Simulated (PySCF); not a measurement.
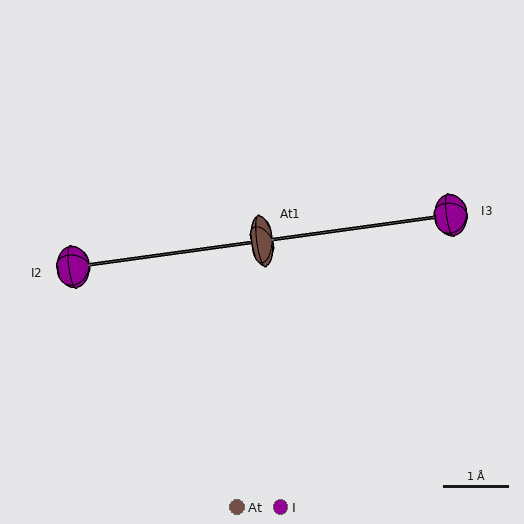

Displacement ellipsoids at the 50 % level, enlarged 3 times, from the internal vibrations of the free molecule (harmonic, no overall translation or rotation; no half-axis is drawn under 0.075 Å). Charge −1, singlet. Vibrations computed with RKS-based PBE0, At def2-TZVPD with ECP60, I def2-TZVPD with ECP28; scalar-relativistic core potentials; density fitting (PySCF 2.14.0). Temperature: 298 K.

Question: Which atom has the largest mean-square displacement?

Answer: At1, with U_eq = 0.0054 Å².

List U_eq and the three principal root-mean-square amplitudes for each kind of atom.

| atom | U_eq (Å²) | rms amplitudes (Å) |
| --- | --- | --- |
| At1 | 0.0054 | 0.034, 0.086, 0.086 |
| I2, I3 | 0.0044 | 0.054, 0.072, 0.072 |

Time and hardware: the PySCF run behind this (3 atoms in its input) took 71 s on 8 threads (processor not recorded).
